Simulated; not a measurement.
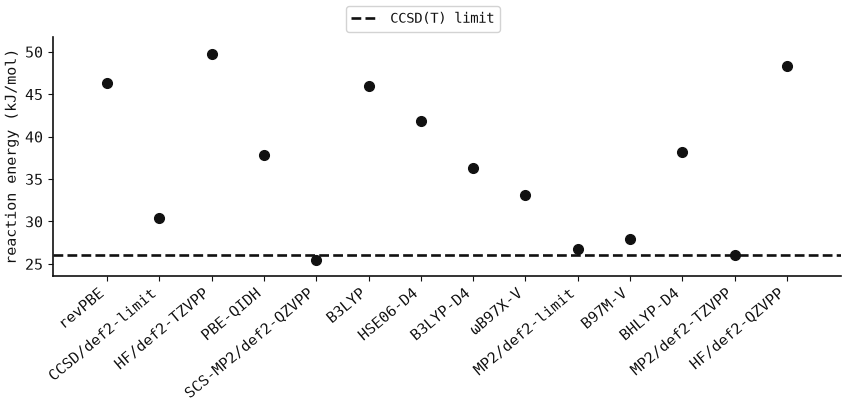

Electronic reaction energy of InAsH₄ ([AsH2][InH2]) + Si₂NH₇ ([SiH3]N[SiH3]) → InSi₂NH₈ ([SiH3][N]([SiH3])[InH2]) + AsH₃ ([AsH3]) (SMILES in brackets) at several levels (functionals in def2-TZVPP unless a basis is named), isolated molecules at PBE0-D4 triple-zeta geometries, minima by their frequencies, no zero-point or thermal terms. The line is frozen-core CCSD(T) at the basis limit (MP2 extrapolated from triple and quadruple zeta, plus CCSD(T) less MP2 in a smaller set). PBE-QIDH holds a correlation term that converges slowly with the basis, so part of the distance to the limit is basis error. No dispersion term is added to revPBE, PBE-QIDH and B3LYP. The distance of SCS-MP2/def2-QZVPP and MP2/def2-TZVPP to the limit includes basis error. Core potentials past Kr.

**Which level comes closest to the line (CCSD(T) limit), and which misses most?**

Closest MP2/def2-TZVPP (26.1 kJ/mol), against 26.1 kJ/mol; farthest HF/def2-TZVPP (49.8 kJ/mol).

**Give the values.**

| level | kJ/mol | less CCSD(T) limit |
| --- | --- | --- |
| revPBE | 46.4 | 20.3 |
| CCSD/def2-limit | 30.4 | 4.4 |
| HF/def2-TZVPP | 49.8 | 23.7 |
| PBE-QIDH | 37.9 | 11.8 |
| SCS-MP2/def2-QZVPP | 25.5 | −0.6 |
| B3LYP | 45.9 | 19.8 |
| HSE06-D4 | 41.8 | 15.7 |
| B3LYP-D4 | 36.3 | 10.2 |
| ωB97X-V | 33.1 | 7.1 |
| MP2/def2-limit | 26.7 | 0.7 |
| B97M-V | 28.0 | 1.9 |
| BHLYP-D4 | 38.2 | 12.1 |
| MP2/def2-TZVPP | 26.1 | 0.0 |
| HF/def2-QZVPP | 48.4 | 22.3 |
| CCSD(T) limit | 26.1 | 0.0 |

Note: no scalar relativity up to krypton; outer-core shells are correlated without core-valence functions, which makes the correlated values less sure; spin-orbit coupling is left out, and with In it can shift these values.
